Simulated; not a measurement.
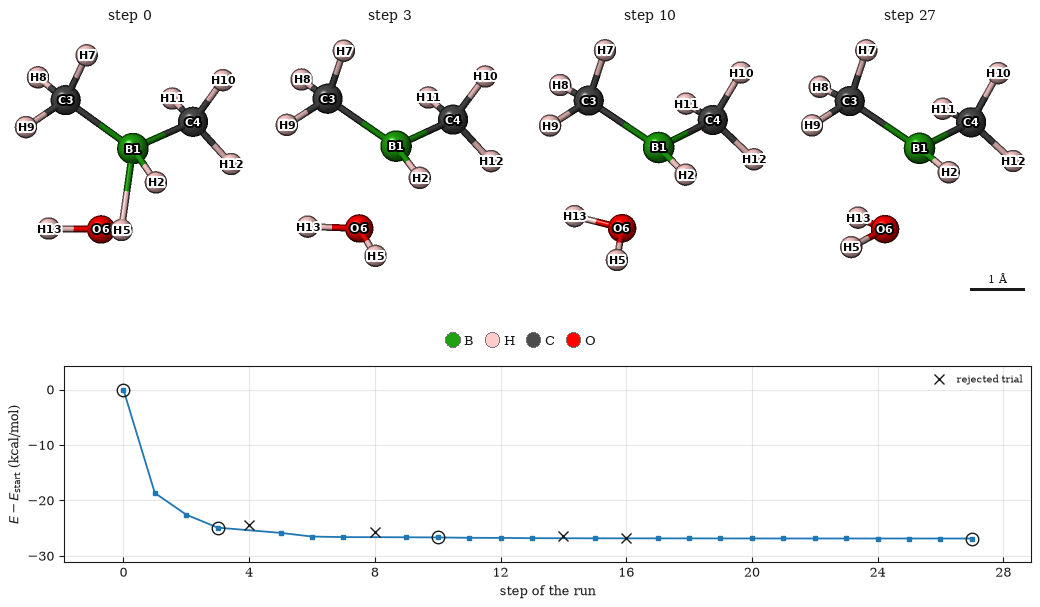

Frames of a relaxation of C2H9BO (started from a transition state, displaced along its imaginary mode), marked on the history of the run. The picture is a ball-and-stick view, seen at a tilt.

All numbers below come from RKS PBE0-D4/def2-TZVP.

Input
```yaml
crystal:
  periodic: [false, false, false]
  atoms:
    - {symbol: B, position_ang: [-0.226702, 0.111272, -0.197412]}
    - {symbol: H, position_ang: [-0.823772, 0.543737, -1.162462]}
    - {symbol: C, position_ang: [1.039236, 0.985215, 0.201986]}
    - {symbol: C, position_ang: [-1.167082, -0.540132, 0.893913]}
    - {symbol: H, position_ang: [-0.153605, -0.574547, -1.575891]}
    - {symbol: O, position_ang: [0.318084, -1.185658, -1.223787]}
    - {symbol: H, position_ang: [0.644773, 1.899123, 0.656221]}
    - {symbol: H, position_ang: [1.695950, 0.515588, 0.939218]}
    - {symbol: H, position_ang: [1.650068, 1.301863, -0.652727]}
    - {symbol: H, position_ang: [-1.723488, 0.283488, 1.351058]}
    - {symbol: H, position_ang: [-0.629738, -1.063219, 1.688126]}
    - {symbol: H, position_ang: [-1.899810, -1.231612, 0.465513]}
    - {symbol: H, position_ang: [1.276086, -1.045118, -1.383658]}
basis:
  gaussian: {orbitals: def2-TZVP}
hamiltonian: {xc: pbe0, dispersion: d4}
relax: {f_tol: 0.005, max_steps: 200}
```

Command:
```bash
dft run in.yaml --threads 4 --pin off --events-out ev --progress --plain --max-ram 9574MiB
```

What happens along the run?

The atom that moves furthest after the best rigid fit is H5 (0.99 Å). By element the largest moves are H 0.99 Å, B 0.21 Å, O 0.18 Å, C 0.12 Å. Some distances before and after: B1–H5 1.541 → 2.241 Å, H5–O6 0.848 → 0.964 Å, O6–H13 0.981 → 0.965 Å, B1–C4 1.581 → 1.591 Å. Bond angles that change, for instance: H5–O6–H13 111.8° → 106.7°, C3–B1–C4 121.8° → 117.3°, B1–C3–H7 106.0° → 108.8°. The energy falls by 26.9 kcal/mol in 23 accepted moves (27 points after the start). The largest force component goes from 7.6 to 0.00064 eV/Å. The line search rejected the trial steps at points 4, 8, 14, 16 of the run, counted from 0. The run took 59 s on 4 threads of Arm Neoverse V1, on a shared host. From step 0 to 3: H5 moves most (0.49 Å), energy −24.9 kcal/mol. From step 3 to 10: H13 moves most (0.36 Å), energy −1.77 kcal/mol. From step 10 to 27: H13 moves most (0.58 Å), energy −0.19 kcal/mol.

```
step  E − E(0), kcal/mol  largest force component, eV/Å      note
   0                0.00                         7.6392          
   1              -18.65                         1.4001          
   2              -22.56                         0.6004          
   3              -24.90                         0.9529          
   4              -24.48                         1.4009  rejected
   5              -25.84                         0.6158          
   6              -26.51                         0.0818          
   7              -26.61                         0.1758          
   8              -25.70                         1.3972  rejected
   9              -26.64                         0.1168          
  10              -26.67                         0.1036          
  11              -26.73                         0.0294          
  12              -26.75                         0.1286          
  13              -26.80                         0.0341          
  14              -26.40                         0.9491  rejected
  15              -26.82                         0.0188          
  16              -26.77                         0.3853  rejected
  17              -26.83                         0.0218          
  18              -26.84                         0.1318          
  19              -26.84                         0.0420          
  20              -26.85                         0.0106          
  21              -26.85                         0.0551          
  22              -26.86                         0.0423          
  23              -26.86                         0.0169          
  24              -26.86                         0.0100          
  25              -26.86                         0.0094          
  26              -26.86                         0.0052          
  27              -26.86                         0.0006
```
